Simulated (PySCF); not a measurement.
Ga2H7OP2 (doublet)

Input file:

```
{"job": {"kind": "epr", "basis": "pcH-1"}, "charge": 0, "multiplicity": 2}
P     -0.102431    -1.665631    -0.271588
Ga     1.633308    -0.129984     0.367100
P      0.092835     1.729124     0.042981
Ga    -2.144066    -0.353355    -0.737406
O     -1.413877     1.278386    -0.000168
H     -0.198272    -2.707805     0.687799
H      0.312930    -2.415890    -1.397680
H      2.751648    -0.031146    -0.724666
H      1.883367    -0.226301     1.910716
H      0.186105     2.747995     1.030474
H      0.374797     2.527515    -1.105504
H     -3.337850    -0.780474     0.214934
```

Launched as:

```sh
OMP_NUM_THREADS=1 python cluster_run.py task.json out
```

Geometry: PBE0-D3(BJ)/def2-SVP.

Method: UKS B3LYP, def2-TZVP-core on Ga, pcH-1 on H O P, non-relativistic, mean-field spin-orbit, GIAO (PySCF 2.14.0, density-fitted response routines).

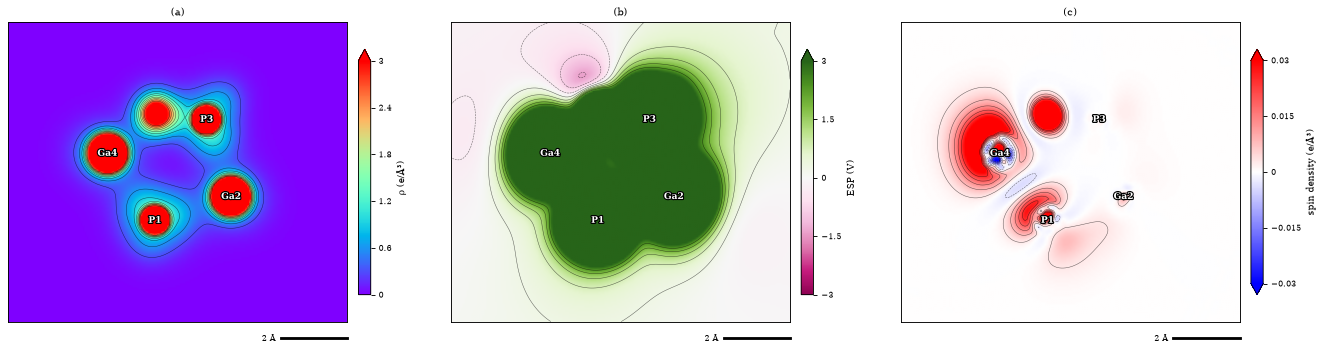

Figure 1. (a) electron density; (b) molecular electrostatic potential; (c) spin density on the plane of atoms Ga2, P1 and Ga4.

Question: Interpret the plot.

Answer: The section cuts through P and Ga sites. Ga–P (2.40 Å): the density is about 0.53 e/Å³ at the midpoint. Ga–P (2.47 Å): ρ is about 0.47 e/Å³ halfway, with its minimum of 0.42 e/Å³ about 1.1 Å from Ga. The unpaired spin (1 electron) lies mostly on Ga4 (about 0.7), H12 (about 0.1) and P1 (about 0.1), in electrons by Hirshfeld's partition. Outside the dense part of the molecule the potential is most negative (−1.4 V) near O5, which lies off the plane.

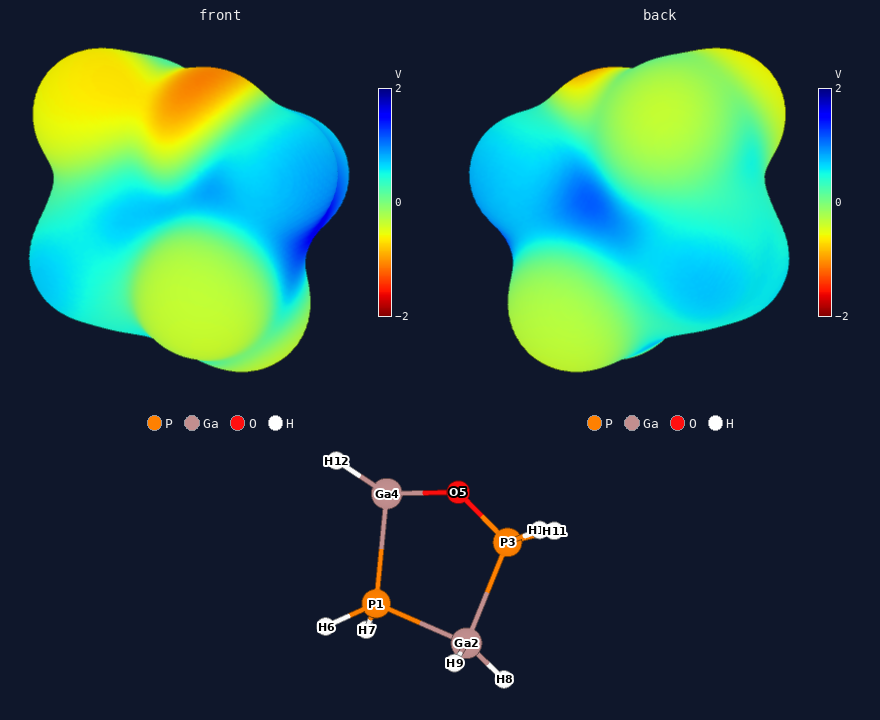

Figure 2. The electrostatic potential painted on the density surface at 0.001 e/bohr³, seen from the front and from behind; red is negative and blue positive. The bare structure is drawn below in the same view.

Question: Where is the surface potential most negative and most positive?

Answer: The most negative region (about −1.0 V) lies over O5, the most positive (about +1.5 V) over P3. O5 is the likeliest acceptor of a hydrogen bond.

Cost: the PySCF run behind this (12 atoms in its input) needed 4.8 min on one thread of Arm Neoverse V2, with a peak memory of 1.2 GiB. The host was shared with other jobs.
